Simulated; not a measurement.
A series of calculations on SnH5F

Part 1: Relaxation

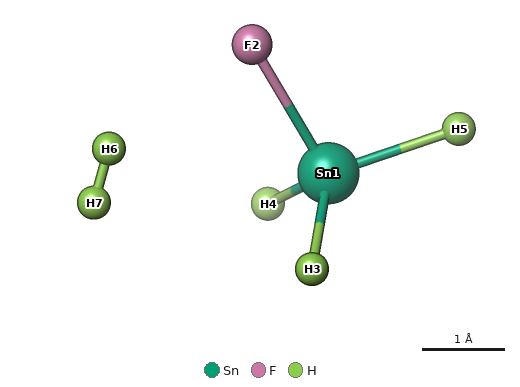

This is the input geometry for a relaxation of SnH$_{5}$F. A ball-and-stick model, seen at a tilt.

The run was meant to prepare an end point of a later path (reaction) calculation, from a guessed geometry; whether the relaxed structure still is that end point isn't judged here.

Theory: RKS r2SCANh-D4/def2-TZVP.

The input:
```yaml
crystal:
  periodic: [false, false, false]
  atoms:
    - { symbol: Sn, position_ang: [-0.860166, -0.071891, -0.175532] }
    - { symbol: F, position_ang: [0.158026, 1.522006, 0.283773] }
    - { symbol: H, position_ang: [-0.063025, -0.759766, -1.503577] }
    - { symbol: H, position_ang: [-0.833983, -1.024607, 1.226896] }
    - { symbol: H, position_ang: [-2.391837, 0.553473, -0.556015] }
    - { symbol: H, position_ang: [1.910738, 0.223707, 0.407421] }
    - { symbol: H, position_ang: [2.080147, -0.442823, 0.317133] }
basis:
  gaussian: { orbitals: def2-TZVP }
hamiltonian:
  xc: r2scanh
  dispersion: d4
relax:
  f_tol: 0.03
  max_steps: 50
```

Command:
```bash
dft run input.yaml --threads 4 --pin off --max-ram 5120MiB --backend cpu --events-out ev --progress --plain --runs-dir out
```

### Predict the outcome.

The energy falls by 0.105 eV in 7 geometry steps. Largest force component: 2.1 eV/Å at the start, 0.017 eV/Å at the end. The forces were under the threshold at step 4 (counted from 0), but the run went on from there. The largest move after the best rigid fit is that of H7, 0.57 Å. Largest moves by element: H 0.57 Å, Sn 0.19 Å, F 0.16 Å. Among the contacts that change: H6–H7 0.694 → 0.745 Å, Sn1–F2 1.946 → 1.926 Å. The run took 19 s on 4 threads of Arm Neoverse N1, with other jobs on the host, peak memory 0.21 GiB.

The structure at the end:

```xyz
7

Sn   -1.0399   -0.0611   -0.2300
F     0.0471    1.4740    0.1835
H    -0.3086   -0.7499   -1.5971
H    -0.9620   -1.0295    1.1606
H    -2.5782    0.5902   -0.5300
H     2.2264    0.2057    0.5023
H     2.6151   -0.4293    0.5108
```

After the run, drawn alike:

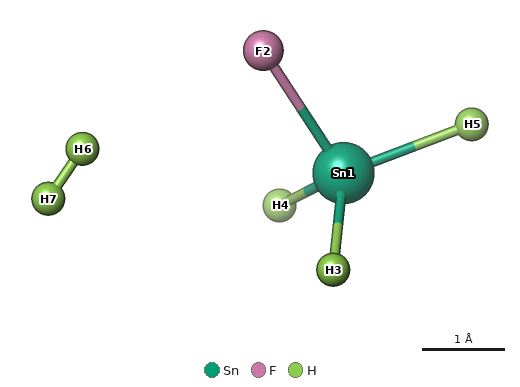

Part 2: Relaxation

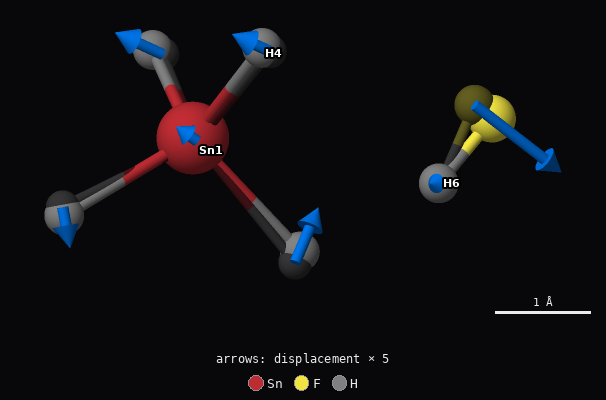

A relaxation of SnH₅F. The starting structure is drawn faded, the final one solid; blue arrows show the displacements, 5 times their true length. The two geometries are superimposed by the best rigid fit.

Style: ball-and-stick. Shown at a tilt.

The run was meant to prepare an end point of a later path (reaction) calculation, from a guessed geometry; whether the relaxed structure still is that end point isn't judged here.

Level of theory: RKS r2SCANh-D4/def2-TZVP.

Input
```yaml
crystal:
  periodic: [false, false, false]
  atoms:
    - { symbol: Sn, position_ang: [-0.466071, -0.618193, -0.404877] }
    - { symbol: F, position_ang: [0.858132, 1.822369, 1.306853] }
    - { symbol: H, position_ang: [-0.666926, -1.921102, -1.477381] }
    - { symbol: H, position_ang: [-0.950005, -1.064491, 1.156262] }
    - { symbol: H, position_ang: [-1.327303, 0.73224, -0.957483] }
    - { symbol: H, position_ang: [1.356113, 1.291958, 0.760012] }
    - { symbol: H, position_ang: [1.19596, -0.24268, -0.383286] }
basis:
  gaussian: { orbitals: def2-TZVP }
hamiltonian:
  xc: r2scanh
  dispersion: d4
relax:
  f_tol: 0.03
  max_steps: 50
output:
  orbitals: {}
```

Run as
```bash
dft run input.yaml --threads 4 --pin off --max-ram 5120MiB --backend cpu --events-out ev --progress --plain --runs-dir out
```

### Atoms of which element are displaced furthest, and by how much?

Fluorine: up to 0.25 Å, against 0.13 Å for hydrogen.

### What happened in the run?

The energy falls by 0.015 eV in 5 geometry steps. Largest force component: 0.57 eV/Å at the start, 0.0087 eV/Å at the end. The largest move after the best rigid fit is that of F2, 0.25 Å. Largest moves by element: F 0.25 Å, H 0.13 Å, Sn 0.06 Å. Some distances before and after: F2–H6 0.910 → 0.927 Å, Sn1–H7 1.704 → 1.716 Å. Cost: 15 s on 4 threads of Arm Neoverse N1 (shared host), peak memory 0.21 GiB.

Part 3: Path

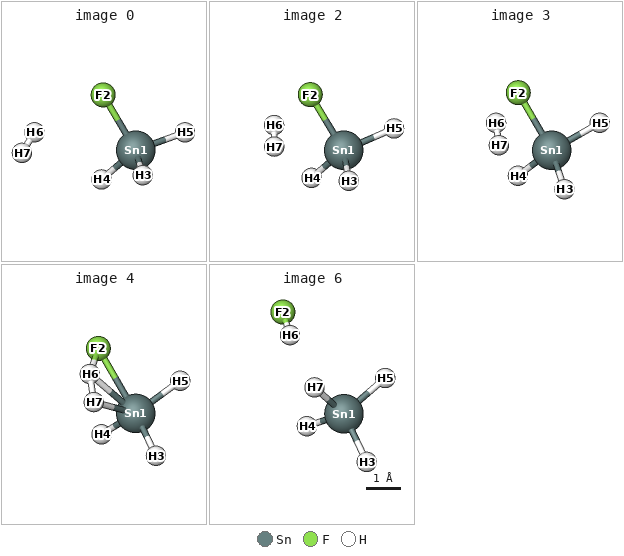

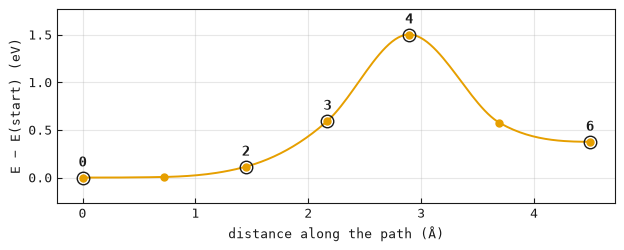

A search for the minimum-energy path of SnH5F, made up at the start of SnH₃F and H$_{2}$ by the nudged elastic band. Images are numbered from 0 (start) to 6 (end). Style: ball-and-stick. Shown at a tilt.

Method: RKS r2SCANh-D4/def2-TZVP.

Input
```yaml
crystal:
  periodic: [false, false, false]
  atoms:
    - { symbol: Sn, position_ang: [-1.04054, -0.057706, -0.227918] }
    - { symbol: F, position_ang: [0.051824, 1.47357, 0.185857] }
    - { symbol: H, position_ang: [-0.314105, -0.746283, -1.597659] }
    - { symbol: H, position_ang: [-0.962607, -1.02867, 1.16086] }
    - { symbol: H, position_ang: [-2.577543, 0.598591, -0.523556] }
    - { symbol: H, position_ang: [2.228006, 0.198333, 0.497922] }
    - { symbol: H, position_ang: [2.614866, -0.437736, 0.504593] }
basis:
  gaussian: { orbitals: def2-TZVP }
hamiltonian:
  xc: r2scanh
  dispersion: d4
neb:
  order_check: false
  images: 5
  f_tol: 0.05
  max_iterations: 60
  final_atoms:
    - { symbol: Sn, position_ang: [-0.57595932, -0.58143014, -0.42423637] }
    - { symbol: F, position_ang: [1.27014294, 1.75759694, 1.40328361] }
    - { symbol: H, position_ang: [-0.7903941, -1.77981722, -1.60705484] }
    - { symbol: H, position_ang: [-0.96898858, -1.17503014, 1.11307547] }
    - { symbol: H, position_ang: [-1.4742597, 0.80459858, -0.80050026] }
    - { symbol: H, position_ang: [1.45189623, 1.1340734, 0.74216227] }
    - { symbol: H, position_ang: [1.08746353, -0.15989242, -0.42663087] }
  initial_path:
    images:
      - { positions_ang: [[-1.04054, -0.057706, -0.227918], [0.051824, 1.47357, 0.185857], [-0.314105, -0.746283, -1.597659], [-0.962607, -1.02867, 1.16086], [-2.577543, 0.598591, -0.523556], [2.228006, 0.198333, 0.497922], [2.614866, -0.437736, 0.504593]] }
      - { positions_ang: [[-0.8865148, -0.14751599, -0.23273628], [0.20632941, 1.40056592, 0.48207632], [-0.35695463, -0.99144035, -1.57756728], [-0.97342566, -1.04793698, 1.17834687], [-2.22089765, 0.72996244, -0.60315418], [1.94043642, 0.35372114, 0.48279152], [2.29092791, -0.29725718, 0.27034203]] }
      - { positions_ang: [[-0.73248959, -0.23732598, -0.23755456], [0.36083481, 1.32756185, 0.77829563], [-0.39980426, -1.2365977, -1.55747556], [-0.98424433, -1.06720397, 1.19583374], [-1.8642523, 0.86133389, -0.68275235], [1.65286685, 0.50910929, 0.46766103], [1.96698982, -0.15677837, 0.03609106]] }
      - { positions_ang: [[-0.57846439, -0.32713598, -0.24237284], [0.51534022, 1.25455777, 1.07451495], [-0.44265389, -1.48175505, -1.53738384], [-0.99506299, -1.08647095, 1.21332061], [-1.50760695, 0.99270533, -0.76235053], [1.36529727, 0.66449743, 0.45253055], [1.64305173, -0.01629955, -0.19815991]] }
      - { positions_ang: [[-0.57762937, -0.4119007, -0.30299402], [0.76694113, 1.42223749, 1.1841045], [-0.55856729, -1.5811091, -1.5606075], [-0.98637152, -1.11599068, 1.17990557], [-1.4964912, 0.93000308, -0.77506711], [1.39416359, 0.82102275, 0.54907446], [1.45785566, -0.06416384, -0.27431689]] }
      - { positions_ang: [[-0.57679434, -0.49666542, -0.3636152], [1.01854204, 1.58991721, 1.29369405], [-0.67448069, -1.68046316, -1.58383117], [-0.97768005, -1.14551041, 1.14649052], [-1.48537545, 0.86730083, -0.78778368], [1.42302991, 0.97754808, 0.64561836], [1.2726596, -0.11202813, -0.35047388]] }
      - { positions_ang: [[-0.57595932, -0.58143014, -0.42423637], [1.27014294, 1.75759694, 1.40328361], [-0.7903941, -1.77981722, -1.60705484], [-0.96898858, -1.17503014, 1.11307547], [-1.4742597, 0.80459858, -0.80050026], [1.45189623, 1.1340734, 0.74216227], [1.08746353, -0.15989242, -0.42663087]] }
```

Run as
```bash
dft run input.yaml --threads 4 --pin off --max-ram 5120MiB --backend cpu --events-out ev --progress --plain --runs-dir out
```

> What happens along the path, and what is the barrier?

Forward barrier 1.50 eV, backward barrier 1.13 eV, with image 4 at the top; the reaction energy is +0.38 eV. Breaking: H6–H7 (0.74 → 0.96 at the top → 1.78 Å), Sn1–F2 (1.93 → 2.21 at the top → 3.50 Å). Forming: F2–H6 (2.54 → 1.22 at the top → 0.93 Å), Sn1–H7 (3.75 → 2.01 at the top → 1.72 Å). The band is converged. At the top, the vibrational analysis gives one imaginary mode (1063i cm⁻¹), as a transition state must have.

Limits of the set-up: the start holds two separate molecules, 2.5 Å apart at their closest, whose relative position is a soft coordinate.

Cost: 3.5 min on 4 threads of Arm Neoverse N1, with other jobs on the host, peak memory 0.22 GiB.
